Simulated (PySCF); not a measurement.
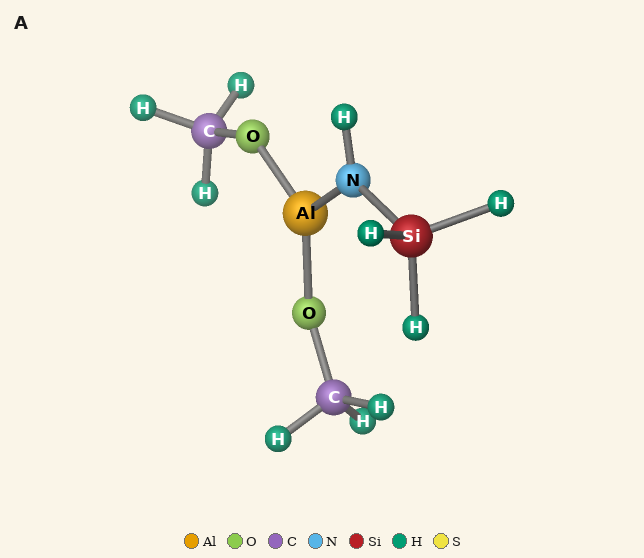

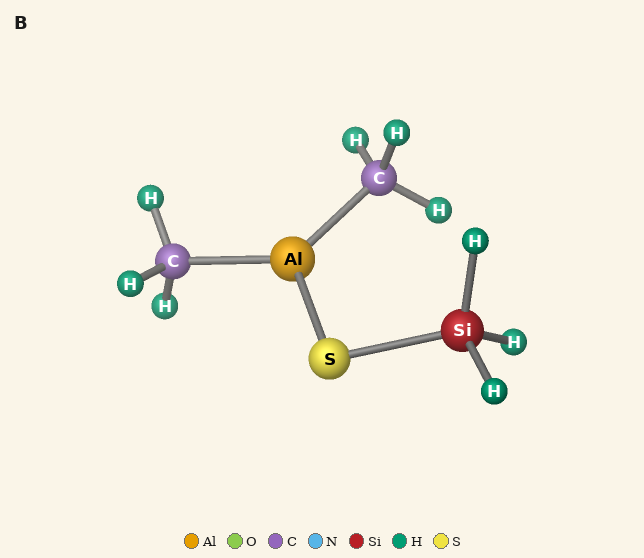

Two related species, optimised with PBE0-D3(BJ)/def2-SVP; properties computed with PySCF 2.14.0. Both: charge 0, singlet.

Identify both.

A is (OMe)2Al-NH-SiH3, B is (Me)2Al-S-SiH3.

Compare them. With B3LYP/pcSseg-1 (pcSseg-2 on Al): dipole moment (D), HOMO–LUMO gap (eV), HOMO energy (Kohn–Sham orbital) (eV), shielding of Si (ppm). With CAM-B3LYP/def2-SVPD: lowest vertical singlet excitation (eV), mean static polarisability (bohr³). With PBE0/pcSseg-1 (pcSseg-2 on Al): Hirshfeld charge of Si (e), IAO charge of Si (e). With PBE0-D3(BJ)/def2-SVP: mean Si–H length (Å).

```
                               quantity      A      B
                      dipole moment (D)   0.61   1.88
                     HOMO–LUMO gap (eV)   6.81   6.30
   HOMO energy (Kohn–Sham orbital) (eV)  −7.16  −7.21
                  shielding of Si (ppm)  395.0  393.5
lowest vertical singlet excitation (eV)   5.90   5.96
     mean static polarisability (bohr³)   89.9  100.1
             Hirshfeld charge of Si (e)   0.34   0.28
                   IAO charge of Si (e)   0.74   0.53
                   mean Si–H length (Å)  1.497  1.494
```

Each is one conformer, and no frequency run is at hand to confirm it as a minimum.

Timing: 8 timed runs behind this (inputs of 14 to 17 atoms) took 43 s to 7.6 min of wall time each (median 2.2 min), on one thread of Intel Xeon at 2.5 GHz. Of these: B3LYP/pcSseg-1 Al:pcSseg-2 NMR shielding (2 runs), 43 to 63 s each; PBE0-D3(BJ)/def2-SVP geometry optimisation (2 runs), 2.6 to 7.6 min each. Each time covers all that its run computed. The hosts were shared with other jobs, which can slow a run.
